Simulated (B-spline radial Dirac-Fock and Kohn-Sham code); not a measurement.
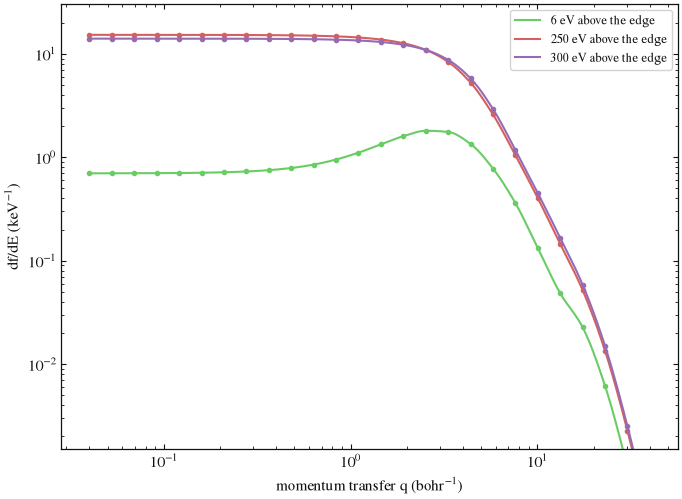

Figure. The generalised oscillator strength of one subshell against momentum transfer, at the energies in the key. Species: neutral Ac, N6 (4f5/2) edge at 319.0 eV. The calculation used first Born approximation, a Dirac–Hartree–Slater potential with a Latter tail, continuum alone (no white lines) (a B-spline radial code).

Summarise the result.

At 300 eV above the edge the optical limit (small q) is 14.0 keV⁻¹; the strength is flat at small q (the dipole region) and has dropped to half near q ≈ 3.9 bohr⁻¹. At 6 eV above the edge the optical limit is 0.699 keV⁻¹.
